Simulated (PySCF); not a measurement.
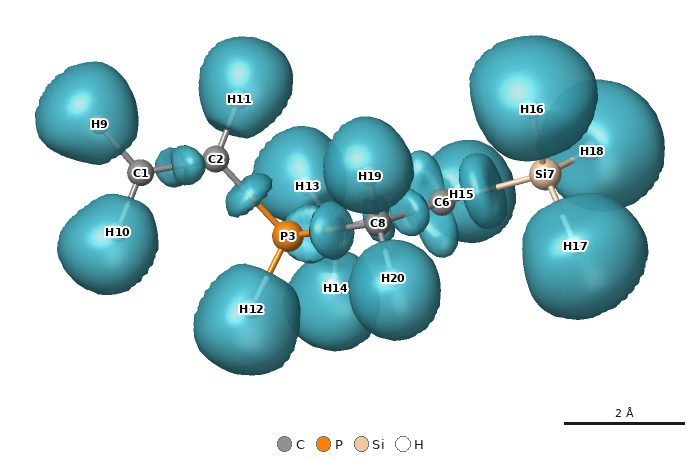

Figure. C6H12PSi (charge +1). Isosurface of the electron localisation function at 0.85 (cyan), seen from one side. Only the valence region is drawn (cores and ρ < 0.01 e/Å³ removed).

Geometry: GFN2-xTB.

Theory: PBE0/pcSseg-1, SCF density, gas phase, non-relativistic in PySCF.

The calculation's input:

```
{"job": {"kind": "nmr", "xc": "PBE0", "basis": "pcSseg-1"}, "charge": 1, "multiplicity": 1}
C      3.465844     0.274206     0.962500
C      2.164271     0.021921     0.986907
P      1.147342    -0.080484    -0.480206
C      0.220701    -1.645178    -0.591888
C     -1.211657    -1.202546    -0.382241
C     -1.486134     0.089685    -0.297154
Si    -3.223221     0.840792    -0.048177
C     -0.305366     1.026587    -0.426179
H      4.041924     0.332429     1.871715
H      4.007610     0.431825     0.042955
H      1.619620    -0.134486     1.912265
H      1.946057     0.127501    -1.585316
H      0.546761    -2.358451     0.170760
H      0.353527    -2.120024    -1.568698
H     -1.963776    -1.969863    -0.319360
H     -3.095368     1.712948     1.118693
H     -3.494440     1.600878    -1.265801
H     -4.125769    -0.280942     0.165595
H     -0.237538     1.718152     0.417596
H     -0.375539     1.625729    -1.337909
```

Launched as:

```sh
OMP_NUM_THREADS=1 python probes_run.py task.json out
```

Q: Identify the bonds, lone pairs and shells in this picture.

A: The surface consists of four regions between bonded C–C atoms (shared pairs), three regions between bonded C–P atoms (shared pairs), one region between bonded C–Si atoms (shared pairs) and twelve regions around hydrogen nuclei.

Values along some short contacts:
C–C (1.32 Å): the ELF peaks at about 0.90 between the atoms; a short, multiple covalent bond. C–P (1.79 Å): the ELF peaks at about 0.95 between the atoms; a shared electron pair.

The PBE0/pcSseg-1 NMR shielding run behind this (20 atoms in its input) took 87 s on one thread of Arm Neoverse N1, with a peak memory of 1 GiB. The host was shared, so the time is rough.
